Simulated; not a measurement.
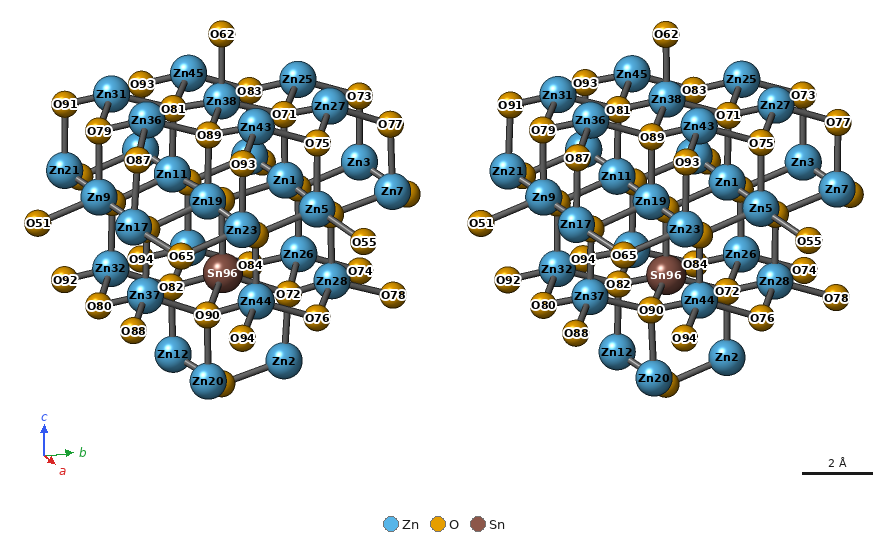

Two geometries of a defect cell of composition Zn46O48Sn2, drawn at one scale. One is the start of a relaxation, the other its converged end. A ball-and-stick model of the atoms within 5.8 Å of the atom that moves most (axes of the cell of the calculation (origin shifted)), seen slightly off an axis.

Level of theory: DFT, PBEsol, PAW, plane waves. Settings: plane-wave cutoff 420 eV; k-point mesh 1 × 1 × 1; mesh shifted by (0.25, 0.25, 0.25); no spin polarisation; atoms relaxed in a fixed cell; force threshold 0.03 eV/Å; at most 80 steps.

Which geometry has the lower energy?

The left one is the relaxed one. After 4 geometry steps the energy has fallen by 2.017 eV per cell of the calculation. Largest force component: 1.9 eV/Å at the start, 0.0067 eV/Å at the end. The largest move is that of an O atom, 0.27 Å along +c. Largest moves by element: O 0.27 Å, Zn 0.12 Å, Sn 0.06 Å. The cell stays as it was. Near-neighbour distances that change, for instance: O–Sn 1.953 → 2.166 Å, O–Sn 1.935 → 2.134 Å, O–Sn 1.980 → 2.122 Å, O–Zn 2.048 → 1.952 Å. Among the angles between lasting bonds that change: O–Zn–O 110.6° → 102.0°, Zn–O–Sn 111.3° → 103.7°, O–Zn–O 112.5° → 105.0°. The run took 5.4 s on 1 × NVIDIA GB200 with 8 threads of Arm Neoverse-V2, peak memory 2.1 GiB.
